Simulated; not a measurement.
## Single-point calculation of SiHCl2F (charge +1)

SiHCl2F, charge +1, multiplicity 2, computed with B3LYP/def2-TZVP, UKS.

The geometry was optimised with wB97X-V/def2-SVP.

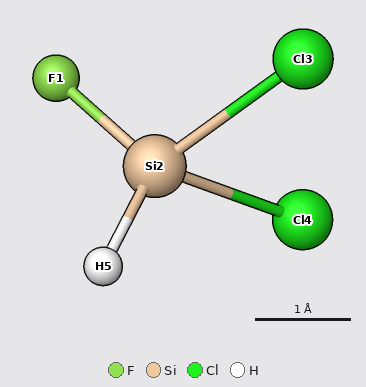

*The structure (ball-and-stick view, seen at a tilt; atoms are numbered from 1 in the order of the input).*

## Input file
```yaml
crystal:
  periodic: [false, false, false]
  atoms:
    - {symbol: F, position_ang: [0.090235, -0.732953, 1.554961]}
    - {symbol: Si, position_ang: [0.292390, -0.124705, 0.113966]}
    - {symbol: Cl, position_ang: [-0.754313, 1.676362, -0.096131]}
    - {symbol: Cl, position_ang: [-1.226599, -0.747388, -1.185460]}
    - {symbol: H, position_ang: [1.648087, -0.144916, -0.428836]}
basis:
  gaussian:
    orbitals: def2-TZVP
hamiltonian:
  xc: {name: B3LYP}
total_charge: 1
magnetization:
  spin_polarized: true
  initial_magnetization: 1
```

Launched with:
```bash
dft run input.yaml --threads 1 --pin off --max-ram 3480MiB --events-out events.jsonl --progress --plain --runs-dir runs
```

## The program's output
```
Functional definition: B3LYP
  name "B3LYP"
  parameter a0 = 0.2
  parameter ax = 0.72
  parameter ac = 0.81
  exchange = (1 - a0 - ax)*slater_x + ax*b88_x + a0*exact_x
  correlation = (1 - ac)*vwn_rpa_c + ac*lyp_c
987 factors; their error is unknown
mean field evaluation 1: about -35646.9598 eV, gradient 4.6e1 eV
mean field evaluation 2: about -35601.5955 eV, gradient 1.1e2 eV
mean field evaluation 4: about -35652.7483 eV, gradient 5.3e0 eV
mean field evaluation 8: about -35652.8485 eV, gradient 1.6e-1 eV
mean field evaluation 16: about -35652.9412 eV, gradient 1.0e-3 eV
mean field -35652.94118731 eV, -1310.2214222021 hartree, gradient 1.3e-5 eV, S^2 0.754649; 2 other end points of the search recorded, 0 dependent functions left out
reference -35652.94140907 eV, -1310.2214303516 hartree; 29, 28 occupied and 119, 120 virtual orbitals, 987 factors
Total energy: -35652.94140907 eV, -1310.2214303516 hartree
```

## Results in brief

| quantity | value |
| --- | --- |
| outcome | converged |
| total energy | −1310.221430 hartree |
| basis functions | 148 |
| ⟨S²⟩ | 0.755 |
| SCF solution under orbital rotations | stable |
| hardware | 1 thread of AMD EPYC (Zen 5), 64 GiB of memory available, shared host |
| wall time | 4.8 s |
| peak memory | 0.41 GiB |
